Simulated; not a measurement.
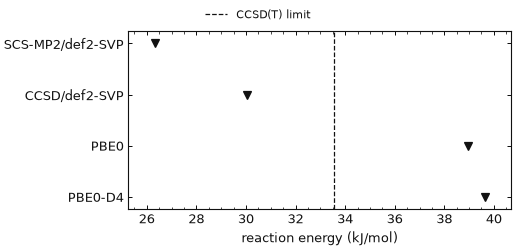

Electronic reaction energy of GeSi₂H₈ ([SiH3][GeH2][SiH3]) + C₂H₄O (C1CO1) → C₂H₆OSi ([SiH3]C1CO1) + GeSiH₆ ([SiH3][GeH3]) (SMILES in brackets) at several levels (functionals in def2-TZVPP unless a basis is named), isolated molecules at PBE0-D4 triple-zeta geometries, minima by their frequencies, no zero-point or thermal terms. The line is frozen-core CCSD(T) at the basis limit (MP2 extrapolated from triple and quadruple zeta, plus CCSD(T) less MP2 in a smaller set). No dispersion term is added to PBE0. The distance of SCS-MP2/def2-SVP and CCSD/def2-SVP to the limit includes basis error.

Question: What range do the values span, the line included?

Answer: From 26.3 kJ/mol (SCS-MP2/def2-SVP) to 39.6 kJ/mol (PBE0-D4).

Question: Give the values.

Answer:
```tsv
level	kJ/mol	less CCSD(T) limit
SCS-MP2/def2-SVP	26.3	−7.2
CCSD/def2-SVP	30.1	−3.5
PBE0	38.9	5.4
PBE0-D4	39.6	6.1
CCSD(T) limit	33.6	0.0
```

Known limits of this run: no scalar relativity up to krypton; outer-core shells are correlated without core-valence functions, which makes the correlated values less sure.
